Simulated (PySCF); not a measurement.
## Run report: Cu¹⁸⁺, atomic calculation

- system: Cu¹⁸⁺, configuration 1s2 2s2 2p6 3s1, multiplicity 2.
- method: unrestricted r2SCAN, even-tempered 18s11p5d4f, spin-free X2C-1e, Gaussian nucleus (PySCF)

Log (extracts):
```
damping factor = 0
level_shift factor = 0
DIIS = <class 'pyscf.scf.diis.CDIIS'>
diis_start_cycle = 1
diis_space = 10
diis_damp = 0
SCF conv_tol = 1e-09
SCF conv_tol_grad = None
number electrons alpha = 6  beta = 5
XC functionals = R2SCAN
    J. W. Furness, A. D. Kaplan, J. Ning, J. P. Perdew, and J. Sun.,  J. Phys. Chem. Lett. 11, 8208-8215 (2020)
    J. W. Furness, A. D. Kaplan, J. Ning, J. P. Perdew, and J. Sun.,  J. Phys. Chem. Lett. 11, 9248-9248 (2020)
    J. W. Furness, A. D. Kaplan, J. Ning, J. P. Perdew, and J. Sun.,  J. Phys. Chem. Lett. 11, 8208-8215 (2020)
    J. W. Furness, A. D. Kaplan, J. Ning, J. P. Perdew, and J. Sun.,  J. Phys. Chem. Lett. 11, 9248-9248 (2020)
cycle= 1 E= -1482.03440698168  delta_E= -0.00362  |g|= 0.0085  |ddm|= 0.0442
cycle= 2 E= -1482.03440729069  delta_E= -3.09e-07  |g|= 0.000151  |ddm|= 0.00128
cycle= 3 E= -1482.03440729112  delta_E= -4.27e-10  |g|= 1.09e-05  |ddm|= 5.75e-05
converged SCF energy = -1482.03440729112  <S^2> = 0.75001051  2S+1 = 2.0000105
```

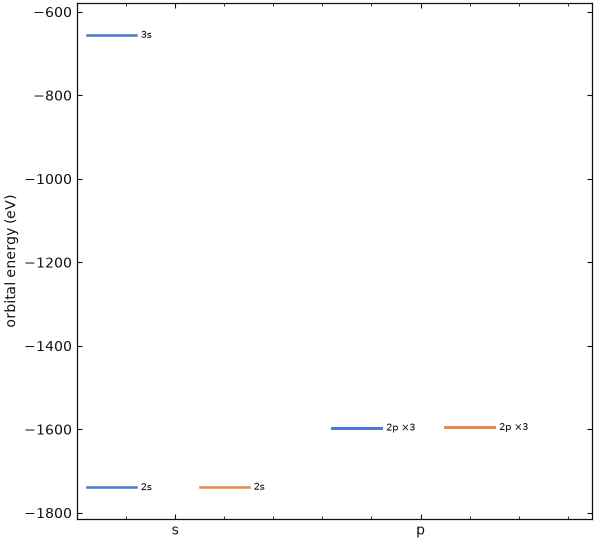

Fig. 1: Orbital energies of the mean field, from the top down to −1739 eV, by angular momentum, α spin at the left of each column and β at the right; ×n counts the orbitals under one label. The highest filled orbital is 3s α at −656.1 eV, the lowest empty one s β at −634.4 eV.

Input:
```python
from pyscf import gto, scf, dft, mp, cc
mol = gto.M(atom="Cu 0 0 0", charge=18, spin=1, symmetry="D2h",
            basis=gto.etbs([(0, 18, 1.5, 2.5), (1, 11, 2, 2.5), (2, 5, 7.9, 2.7), (3, 4, 12, 2.7)]),
            nucmod="G")
mf = dft.UKS(mol, xc="R2SCAN").sfx2c1e()
mf.irrep_nelec = {'Ag': (3, 2), 'B1u': (1, 1), 'B2u': (1, 1), 'B3u': (1, 1)}
mf.kernel()
```

The script is an equivalent of what the driver set up; the driver started from orbitals of its own, so the log can be shorter than this script's would be, and it computed the properties (radii, ⟨L²⟩, response) afterwards. It held the occupations shell by shell, which the script's counts by irreducible representation don't always enforce.

Summary:

```tsv
quantity	value
outcome	converged
total energy	−1482.0344 hartree
⟨S²⟩	0.750
SCF iterations	3
hardware	1 CPU thread, shared host
CPU time	0.77 s (integrals apart)
```
